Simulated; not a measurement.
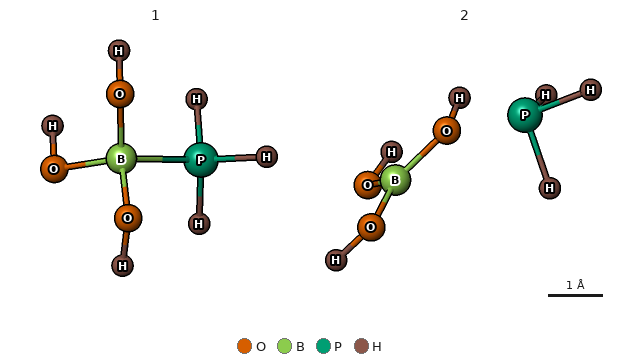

Two geometries of BPH$_{6}$O$_{3}$ (coarse preliminary run), drawn at one scale. One is the start of a relaxation, the other its converged end. A ball-and-stick model, seen at a tilt.

The calculation used RKS PBE-D4/def2-SVP. Settings: force threshold 0.03 eV/Å; at most 200 steps.

Question: Which geometry has the lower energy?

Answer: Structure 2 is the relaxed one. The start comes from a force field. The largest move after the best rigid fit is that of an H atom, 1.96 Å. Largest moves by element: H 1.96 Å, O 1.43 Å, P 1.15 Å, B 1.02 Å. Near-neighbour distances that change, for instance: B–P 1.917 → 3.768 Å, B–O 1.461 → 1.385 Å, B–O 1.444 → 1.373 Å, H–O 1.039 → 0.974 Å. Bonds break: B–P (1.92 → 3.77 Å). Bond angles that change, for instance: H–P–H 112.5° → 94.5°, H–P–H 109.7° → 94.0°, O–B–O 112.2° → 124.4°. After 34 accepted moves (36 points after the start) the energy has fallen by 51.1 kcal/mol. Largest force component: 3 eV/Å at the start, 0.02 eV/Å at the end. The line search rejected the trial steps at points 11, 22 of the run, counted from 0. Cost: 38 s on 4 threads of Arm Neoverse V1, on a shared host.
